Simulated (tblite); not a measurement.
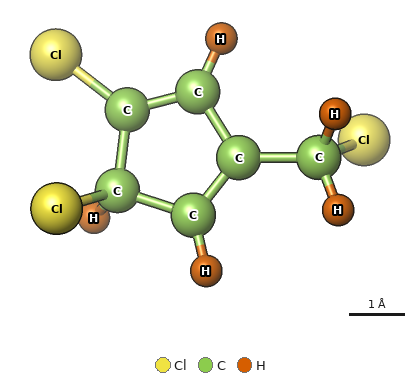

Fig. 1: The starting structure (ball-and-stick view, seen at a tilt).

Molecular dynamics, with input and output: C₆H₅Cl₃

C₆H₅Cl₃, computed with GFN2-xTB Langevin dynamics, gas phase (tblite 0.8.0).

Input
```
{"job": {"kind": "md", "xc": "GFN2-xTB", "basis": "xTB", "temperature": 200, "steps": 2000, "every": 50}, "charge": 0, "multiplicity": 1}
Cl     2.813789     1.116754    -0.957493
C      2.110749    -0.091537     0.175093
C      0.633180    -0.066345     0.057225
C     -0.162781    -1.000152    -0.489194
C     -1.584388    -0.546543    -0.421961
Cl    -2.583557    -1.668250     0.553867
C     -1.463828     0.795130     0.245291
Cl    -2.827299     1.758237     0.561558
C     -0.177238     1.059588     0.511107
H      2.439992     0.197633     1.172962
H      2.521617    -1.061608    -0.099512
H      0.121682    -1.948451    -0.902616
H     -2.064341    -0.487188    -1.401330
H      0.221745     1.942259     0.972836
```

The first line tells a small driver script what to run in tblite; the rest is the geometry in Å.

Launch command:
```bash
OMP_NUM_THREADS=1 python <driver script> task.json out
```

The program's output
```
t/fs     T/K      E/eV
    0.0   154.9   -789.56075
   25.0   100.4   -789.37614
   50.0   148.3   -789.39017
   75.0   183.1   -789.34581
  100.0   157.2   -789.27811
  125.0   173.2   -789.30318
  150.0   169.8   -789.22832
  175.0   233.9   -789.30074
  200.0   298.8   -789.28485
  225.0   178.1   -789.07794
  250.0   207.8   -789.15790
  275.0   208.9   -789.22716
  300.0   210.7   -789.17761
  325.0   221.8   -789.20638
  350.0   221.2   -789.24528
  375.0   232.4   -789.22197
  400.0   180.8   -789.22810
  425.0   250.2   -789.20268
  450.0   248.7   -789.08015
  475.0   322.9   -789.19776
  500.0   324.8   -789.18623
  525.0   155.1   -788.96903
  550.0   222.2   -789.18578
  575.0   202.4   -789.16097
  600.0   207.1   -789.05379
  625.0   258.8   -789.06620
  650.0   321.6   -789.20962
  675.0   246.4   -789.13617
  700.0   227.9   -789.23067
  725.0   197.1   -789.25169
  750.0   282.5   -789.28745
  775.0   210.0   -789.12318
  800.0   281.1   -789.22941
  825.0   166.4   -789.24274
  850.0   183.8   -789.25534
  875.0   213.4   -789.29681
  900.0   168.1   -789.19146
  925.0   181.5   -789.25994
  950.0   203.0   -789.28751
  975.0   190.4   -789.26395
 1000.0   162.7   -789.16511
```

Trajectory as extended XYZ (Å, eV, eV/Å), 15 of the 41 frames kept, from step=0 to step=40
```
14
Properties=species:S:1:pos:R:3:forces:R:3 step=0 time_fs=0.0 energy=-789.56075 temperature=154.9
Cl    2.8138    1.1168   -0.9575   -0.0046  -0.0060   0.0012
C     2.1107   -0.0915    0.1751    0.0035   0.0004   0.0008
C     0.6332   -0.0663    0.0572   -0.0005  -0.0009   0.0002
C    -0.1628   -1.0002   -0.4892    0.0001   0.0036  -0.0064
C    -1.5844   -0.5465   -0.4220    0.0005  -0.0028   0.0017
Cl   -2.5836   -1.6682    0.5539   -0.0035  -0.0025  -0.0010
C    -1.4638    0.7951    0.2453   -0.0001   0.0002  -0.0008
Cl   -2.8273    1.7582    0.5616    0.0012  -0.0016   0.0037
C    -0.1772    1.0596    0.5111   -0.0003   0.0035  -0.0044
H     2.4400    0.1976    1.1730   -0.0001   0.0002  -0.0016
H     2.5216   -1.0616   -0.0995   -0.0019   0.0012   0.0026
H     0.1217   -1.9485   -0.9026    0.0021   0.0034   0.0024
H    -2.0643   -0.4872   -1.4013    0.0031   0.0010   0.0016
H     0.2217    1.9423    0.9728    0.0007   0.0003  -0.0002
14
Properties=species:S:1:pos:R:3:forces:R:3 step=3 time_fs=75.0 energy=-789.34581 temperature=183.1
Cl    2.8510    1.1490   -0.9645   -0.4842  -0.2275   0.1507
C     1.9600    0.0011    0.1567   -0.1021   0.3339  -0.5238
C     0.4837   -0.0321   -0.0481    0.4942  -0.4146   0.0965
C    -0.3305   -1.0058   -0.4913    0.1202  -1.0956  -0.2845
C    -1.7442   -0.5738   -0.3668   -1.2384  -0.2150  -0.7376
Cl   -2.7775   -1.6693    0.6891    0.5535   0.3998  -0.4221
C    -1.6087    0.7821    0.2346   -1.3152   0.4032   0.1541
Cl   -2.9441    1.7972    0.6144    0.1943  -0.3190  -0.1158
C    -0.3323    1.0608    0.4252    1.3225   1.5422   0.3050
H     2.1611    0.4182    1.1414    0.1375  -0.2987   0.0670
H     2.4176   -0.9571   -0.0440    0.0787  -0.1984   0.2378
H    -0.1339   -2.0155   -0.8660    0.2368   0.6976   0.2062
H    -2.2900   -0.5650   -1.3659    0.5838   0.0293   1.0480
H     0.1358    1.9846    0.8013   -0.5816  -0.6371  -0.1816
14
Properties=species:S:1:pos:R:3:forces:R:3 step=6 time_fs=150.0 energy=-789.22832 temperature=169.8
Cl    2.6790    0.9880   -1.0532    0.1220   0.1862  -0.2522
C     1.9900   -0.1344    0.1787    1.0224   0.6360   0.2899
C     0.5352   -0.0714    0.0682   -1.0355  -0.5779   0.0691
C    -0.2926   -1.0370   -0.3933    0.8387  -0.0645   0.1092
C    -1.6753   -0.5717   -0.2898   -1.0325   0.4084   0.5773
Cl   -2.5940   -1.7380    0.7930    0.1983   0.6202  -0.5286
C    -1.5839    0.8615    0.2936   -0.0494  -1.7903  -0.2131
Cl   -3.0761    1.6537    0.6452    0.9113   0.0039  -0.1352
C    -0.2700    1.0773    0.4813    0.3262   1.8247  -0.2649
H     2.3967    0.2854    1.1365   -0.4597  -0.6646  -0.6205
H     2.4004   -1.1104   -0.0929   -0.1280   0.0850   0.3695
H    -0.0768   -2.0329   -0.7725    0.1290   0.4701   0.2074
H    -2.1537   -0.5419   -1.2693   -0.3491  -0.1331   0.1070
H     0.2066    2.0661    0.6595   -0.4939  -1.0041   0.2854
14
Properties=species:S:1:pos:R:3:forces:R:3 step=9 time_fs=225.0 energy=-789.07794 temperature=178.1
Cl    2.6892    0.7810   -1.2091   -0.4481  -0.2939   0.7884
C     1.9915   -0.0337    0.3082   -0.3633  -0.3426  -1.2433
C     0.5045   -0.1563    0.1918    0.8966   0.8314  -0.2922
C    -0.1551   -1.1097   -0.4497   -2.3005  -0.7963  -0.0292
C    -1.6722   -0.7701   -0.3525   -0.0455  -1.1515  -0.1359
Cl   -2.3990   -2.0375    0.7930    0.2461   0.6025  -0.5779
C    -1.7214    0.5839    0.2404    2.5905   0.9825   1.0189
Cl   -3.0206    1.6841    0.5401    0.2236  -0.8230  -0.3317
C    -0.4165    0.9152    0.5724   -1.1811   0.5314  -0.7544
H     2.2173    0.5625    1.1379    0.5425   1.0855   1.0123
H     2.5425   -0.9658    0.3802   -0.2617  -0.2353  -0.1226
H     0.1588   -2.0835   -0.8203   -0.0563   0.5734   0.1251
H    -2.2554   -0.8358   -1.2859    0.3164  -0.1882   0.2956
H    -0.0935    1.9311    0.8289   -0.1591  -0.7759   0.2469
14
Properties=species:S:1:pos:R:3:forces:R:3 step=11 time_fs=275.0 energy=-789.22716 temperature=208.9
Cl    2.6501    0.5818   -1.3065    0.1246  -0.1647   0.4795
C     2.0141   -0.0821    0.2445    0.1998   0.1638   1.1361
C     0.5366   -0.1204    0.1527   -0.0187  -0.6752  -0.4647
C    -0.2085   -1.1121   -0.4004    1.6643  -0.3582   0.2507
C    -1.6499   -0.7952   -0.2506    0.8938  -0.0571  -0.2101
Cl   -2.4278   -2.0866    0.6955   -0.2322   0.2488   0.0190
C    -1.5724    0.5809    0.3442   -2.3994  -0.1483  -0.1837
Cl   -3.0199    1.5081    0.4562    0.2690  -0.1182   0.1973
C    -0.3324    0.9598    0.5552    0.9347   0.4948   0.2284
H     2.3806    0.5045    1.1411   -0.3950  -0.0861  -1.1917
H     2.3554   -1.0985    0.4420    0.3523  -0.0704  -0.5759
H     0.2104   -2.0113   -0.8877   -0.5685   0.6428   0.5892
H    -2.0373   -0.7725   -1.2503   -0.8863   0.0180  -0.4482
H     0.0057    1.9182    0.8853    0.0615   0.1100   0.1743
14
Properties=species:S:1:pos:R:3:forces:R:3 step=14 time_fs=350.0 energy=-789.24528 temperature=221.2
Cl    2.7330    0.4021   -1.4697    0.2722   0.2526  -0.5869
C     2.1322    0.1170    0.1466   -0.8342  -0.8106   1.0997
C     0.6269   -0.0615    0.1013    0.3964   0.5400   0.3824
C    -0.1026   -1.1412   -0.2102    1.3137  -1.1367  -0.0685
C    -1.5130   -0.8375   -0.2172   -2.1237  -0.5589  -0.0768
Cl   -2.5847   -1.9869    0.7591    0.6063   0.3826  -0.3853
C    -1.5884    0.5467    0.2962    1.6405   0.6501   0.2688
Cl   -3.0982    1.2459    0.6070    0.1290   0.3102  -0.0135
C    -0.2956    1.0094    0.4417   -1.9067   0.3617  -0.6989
H     2.3686    0.9605    0.8119    0.0911  -0.1802  -0.3497
H     2.6249   -0.8107    0.5218   -0.3103   0.5725  -0.2036
H     0.2616   -2.1388   -0.3651    0.1021  -0.0229  -0.2653
H    -1.9801   -0.8724   -1.2329    0.3933  -0.0931   0.5342
H    -0.0699    2.0566    0.5671    0.2303  -0.2673   0.3636
14
Properties=species:S:1:pos:R:3:forces:R:3 step=17 time_fs=425.0 energy=-789.20268 temperature=250.2
Cl    2.7676    0.2736   -1.6086   -0.4621  -0.0859   0.2827
C     2.1032    0.3001    0.1285    0.8978  -1.1954  -1.2238
C     0.6699    0.0119    0.1790    0.2051  -0.9790  -0.3917
C     0.0614   -1.1605   -0.1154   -1.1293   0.2033   0.6006
C    -1.4508   -0.9240   -0.0703    0.4642  -0.4066  -0.7551
Cl   -2.4704   -2.0379    0.9236    0.5253   0.3356  -0.0366
C    -1.5378    0.5257    0.2843   -0.2500  -0.4657   1.2640
Cl   -3.0488    1.1533    0.7789    0.1622   0.2347  -0.3014
C    -0.3026    1.0125    0.4940   -0.6839   1.3474  -0.3345
H     2.3463    1.2762    0.3979    0.2213   1.5049   0.8093
H     2.7705   -0.4251    0.5885   -0.2915  -0.0955   0.3115
H     0.4885   -2.1338   -0.2597    0.0225   0.1265  -0.2379
H    -1.8895   -1.0510   -1.0738    0.2805  -0.0724   0.0314
H    -0.0846    2.0511    0.7341    0.0380  -0.4518  -0.0184
14
Properties=species:S:1:pos:R:3:forces:R:3 step=20 time_fs=500.0 energy=-789.18623 temperature=324.8
Cl    2.6684    0.1736   -1.4973    0.4003  -0.1050  -0.1611
C     2.1491    0.3374    0.2064   -0.2644   1.7819  -0.3691
C     0.6948    0.0730    0.1981   -0.6318  -2.3118   0.0335
C     0.0249   -1.0562   -0.1986    1.0785   0.4380   0.3783
C    -1.4485   -0.8788   -0.0228    0.4177  -0.2421   0.0279
Cl   -2.0410   -2.2565    1.0277    0.0785   0.7474  -0.0277
C    -1.5250    0.5494    0.5076    0.2191  -1.4400   0.0393
Cl   -3.0187    1.2325    0.8394   -0.3060   0.3599   0.1424
C    -0.2720    1.0147    0.6384   -0.6108   2.2186   0.5467
H     2.2079    1.4468    0.4243    0.5380  -1.0875   0.0543
H     2.8165   -0.2566    0.8295   -0.3315  -0.0178  -0.0460
H     0.5249   -1.9844   -0.4524   -0.4185   0.2477  -0.1553
H    -2.0330   -1.0341   -0.9283    0.0621   0.2177  -0.1448
H    -0.0160    2.0285    1.0020   -0.2312  -0.8070  -0.3184
14
Properties=species:S:1:pos:R:3:forces:R:3 step=23 time_fs=575.0 energy=-789.16097 temperature=202.4
Cl    2.6846    0.0759   -1.4972    0.3007  -0.1935   0.1494
C     2.1821    0.2592    0.1858    0.1962   1.5397   1.8416
C     0.7292   -0.0572    0.3126    1.1833   1.7887   0.0336
C     0.1056   -1.1502   -0.0770   -0.2215  -0.8040  -0.8685
C    -1.3312   -0.8984   -0.0557   -1.1138  -0.2107   0.9073
Cl   -2.1742   -2.1464    0.9448   -0.0820   0.1873  -0.0533
C    -1.4555    0.4862    0.5185   -0.5471   0.1505  -0.0059
Cl   -3.0220    1.1972    0.8016    0.8948  -0.3084  -0.1311
C    -0.2222    0.9903    0.7024   -0.6612  -0.3530   0.0288
H     2.3734    1.3552    0.5072   -0.3355  -1.3656  -0.7165
H     2.7392   -0.3145    0.9571    0.1482  -0.1828  -0.9829
H     0.4374   -2.0306   -0.5864    0.4980  -0.1301   0.2723
H    -1.7409   -1.0010   -1.0443   -0.4067   0.0868  -0.4601
H     0.0066    1.9814    1.0539    0.1468  -0.2049  -0.0147
14
Properties=species:S:1:pos:R:3:forces:R:3 step=26 time_fs=650.0 energy=-789.20962 temperature=321.6
Cl    2.8052    0.0328   -1.5733   -0.3356   0.2538   0.7814
C     2.2177    0.3036    0.1522   -1.1641   0.1498  -0.8862
C     0.7350    0.0383    0.2478    0.3529   0.5113   0.7953
C     0.0878   -1.1364    0.1091   -0.4621   1.5275  -0.6975
C    -1.3957   -0.8498    0.0278    0.4960  -0.3587  -1.1334
Cl   -2.3567   -1.9226    1.0211   -0.3809  -0.3235   0.3058
C    -1.4559    0.5698    0.4708    0.3530   0.6896   0.3035
Cl   -2.9546    1.3062    0.7636   -0.1384   0.1403   0.0236
C    -0.2244    1.1092    0.6337   -0.4743  -1.1036  -0.5876
H     2.4028    1.3179    0.4532    0.2158   0.5692  -0.2666
H     2.8119   -0.3264    0.7497    0.5683  -1.0040   0.6436
H     0.5383   -2.0512   -0.1249    0.2533  -0.9276  -0.2747
H    -1.7691   -0.9643   -1.0571    0.5080   0.1093   1.3118
H    -0.0285    2.0954    1.0241    0.2081  -0.2333  -0.3191
14
Properties=species:S:1:pos:R:3:forces:R:3 step=29 time_fs=725.0 energy=-789.25169 temperature=197.1
Cl    2.8565   -0.1204   -1.4769    0.0118   0.0377   0.3008
C     2.1899    0.1369    0.1870   -0.6126  -1.0427  -0.3519
C     0.6915   -0.0069    0.1208    0.5107   0.6952   0.0942
C     0.0062   -1.1343   -0.1113   -0.6613   1.3290   0.3159
C    -1.4769   -0.8500   -0.0026    1.6280   1.6286   0.7968
Cl   -2.2010   -1.8773    1.1811   -0.5375  -0.5214   0.7500
C    -1.4726    0.6740    0.3955    2.0148  -1.5715  -0.8086
Cl   -2.8513    1.4862    0.6888   -1.5120   0.8313   0.2743
C    -0.2010    1.1359    0.3421   -0.1508  -0.6645   0.2407
H     2.4900    1.1122    0.4999    0.1804   0.5592   0.1808
H     2.6118   -0.6429    0.8431   -0.0206   0.2960  -0.3312
H     0.4628   -2.0640   -0.2366    0.1144  -1.1386  -0.2533
H    -1.9992   -0.9640   -0.9104   -0.6254  -0.1788  -1.1781
H     0.1816    2.1331    0.5214   -0.3400  -0.2596  -0.0304
14
Properties=species:S:1:pos:R:3:forces:R:3 step=31 time_fs=775.0 energy=-789.12318 temperature=210.0
Cl    2.8018   -0.2295   -1.4275   -0.0787   0.3204   0.0581
C     2.1507    0.0907    0.2554    2.2594   0.3759  -0.5231
C     0.7411   -0.0655    0.2565   -1.4667  -1.3529  -0.2779
C     0.0003   -1.1521   -0.0915    1.1476  -0.5720  -0.2038
C    -1.3981   -0.7987    0.0093   -2.5649  -1.5685  -0.4493
Cl   -2.1978   -1.9017    1.2876    0.3225   0.5865  -0.2602
C    -1.3911    0.6033    0.3650   -1.7214   1.6300   1.3095
Cl   -2.8145    1.5800    0.7204    0.6814  -0.7366  -0.3787
C    -0.1490    1.0113    0.5863    0.4369   1.3700  -0.1241
H     2.4402    1.1101    0.5509    0.1276  -0.3636  -0.1802
H     2.7034   -0.6590    0.7950    0.0724  -0.1742   0.6096
H     0.2813   -2.1689   -0.3874    0.1688   0.7877   0.2059
H    -2.0825   -1.0284   -0.8425    0.7257   0.1559   0.2311
H     0.1689    2.0208    0.8388   -0.1107  -0.4586  -0.0168
14
Properties=species:S:1:pos:R:3:forces:R:3 step=34 time_fs=850.0 energy=-789.25534 temperature=183.8
Cl    2.8518   -0.1211   -1.3817   -0.0517   0.0307   0.5183
C     2.3632   -0.2209    0.3745   -1.2395  -0.4274  -0.5682
C     0.8581   -0.2532    0.4309   -0.5412   0.2808  -0.4530
C     0.0189   -1.2425    0.0590   -0.1507  -0.4592   1.1121
C    -1.4317   -0.8227    0.1416    1.3214  -0.1667   0.2460
Cl   -2.4296   -1.8501    1.2421    0.3202   0.4467  -0.3822
C    -1.2909    0.6113    0.5090    1.1419  -0.1988   0.8975
Cl   -2.6400    1.5368    0.8113   -0.6513   0.6595   0.0539
C     0.0154    0.9174    0.7138   -0.0519   0.7680  -0.2142
H     2.7080    0.6634    0.8693    0.4540   0.3025   0.2072
H     2.7713   -1.1497    0.7601    0.2040   0.0766   0.0367
H     0.2104   -2.2879   -0.0250    0.3855  -0.2250  -0.4076
H    -1.7826   -0.9040   -0.8591   -0.8774  -0.2304  -0.8250
H     0.3944    1.9178    0.9865   -0.2634  -0.8575  -0.2217
14
Properties=species:S:1:pos:R:3:forces:R:3 step=37 time_fs=925.0 energy=-789.25994 temperature=181.5
Cl    2.8056    0.0774   -1.3435    0.1718   0.1339   0.5227
C     2.3325   -0.3621    0.3572   -1.4881  -0.1316  -0.5058
C     0.8190   -0.3274    0.3594    0.7168   0.7393  -0.2653
C    -0.0090   -1.2714   -0.1138   -0.1284  -0.1767   0.4968
C    -1.4044   -0.8033    0.0035   -1.0055   0.7219  -0.6033
Cl   -2.4159   -1.7288    1.1684    0.2730  -0.1013   0.3697
C    -1.2079    0.6362    0.4872   -1.0549  -0.9064   0.2896
Cl   -2.5954    1.4751    0.9529   -0.2321   0.5359  -0.0902
C     0.0707    0.9038    0.7147    0.8485  -0.7595  -0.1620
H     2.7031    0.3402    1.0972    0.3925  -0.0421  -0.2685
H     2.6443   -1.3880    0.4854    0.3992  -0.0751   0.2319
H     0.2243   -2.2799   -0.3747    0.1589  -0.1301  -0.1938
H    -2.0978   -0.8862   -0.8791    1.1073   0.3033   0.2725
H     0.5353    1.7969    1.0959   -0.1590  -0.1115  -0.0945
14
Properties=species:S:1:pos:R:3:forces:R:3 step=40 time_fs=1000.0 energy=-789.16511 temperature=162.7
Cl    2.9454    0.2501   -1.2582   -0.2465  -0.0268   0.0715
C     2.2481   -0.3132    0.2954   -0.2759   0.6694   1.0563
C     0.7493   -0.3526    0.3256   -1.6050  -0.2587   0.0119
C    -0.1385   -1.3360   -0.1011    0.6960   2.6281   1.2825
C    -1.5759   -0.8262    0.1184    1.2474  -0.5042  -0.8666
Cl   -2.5229   -1.9374    1.1806    0.2364   0.4393  -0.3529
C    -1.3284    0.5149    0.7188   -0.2417   0.4542   0.8057
Cl   -2.6364    1.5353    1.1527    0.1011  -0.1647  -0.0120
C    -0.0266    0.7736    0.9223    0.2828  -1.0846  -0.4838
H     2.6839    0.3704    1.1077   -0.7143  -0.8975  -1.0660
H     2.5515   -1.3265    0.4487    0.7069  -0.5833   0.0325
H     0.1145   -2.3074   -0.4212    0.0205  -0.5087  -0.4237
H    -2.0733   -0.7323   -0.8667   -0.0596  -0.2392   0.4765
H     0.4204    1.5449    1.5316   -0.1481   0.0768  -0.5320
```

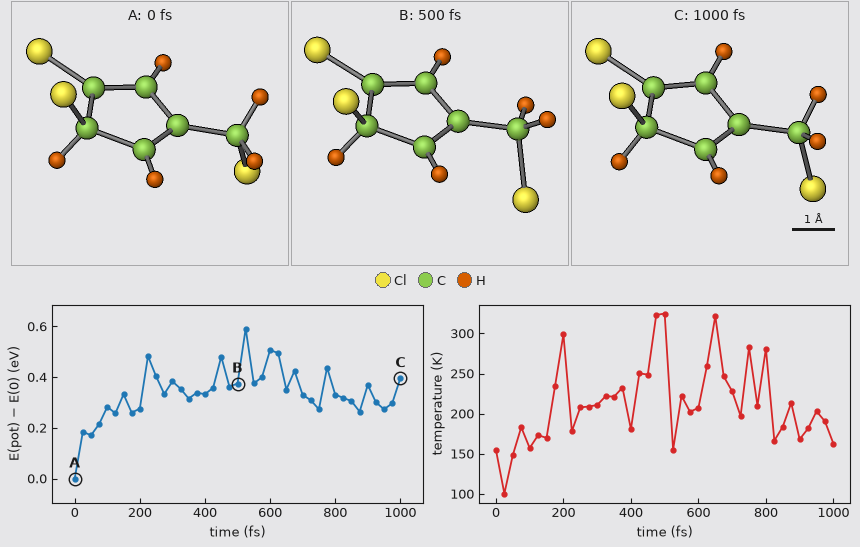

Fig. 2: Frames of the molecular dynamics (ball-and-stick, seen at a tilt) above the curves, on which the letters mark them. The trajectory kept here has 41 frames over 1000 fs. The temperature starts at 155 K, ranges from 100 to 325 K and averages 219 K over the second half. The potential energy ends 0.396 eV above its first value. After an unweighted best fit of the last frame on the first, the root-mean-square displacement is 0.25 Å, and Cl1 has moved furthest (0.57 Å).

Results in brief

- outcome: finished
- mean temperature over the second half: 219 K
- trajectory: 41 frames kept, 1000 fs
- hardware: 1 CPU thread, shared host
- wall time: 22 s
- peak memory: 0.18 GiB

Hardware: one thread of AMD EPYC 7B13. The machine was shared with other jobs.
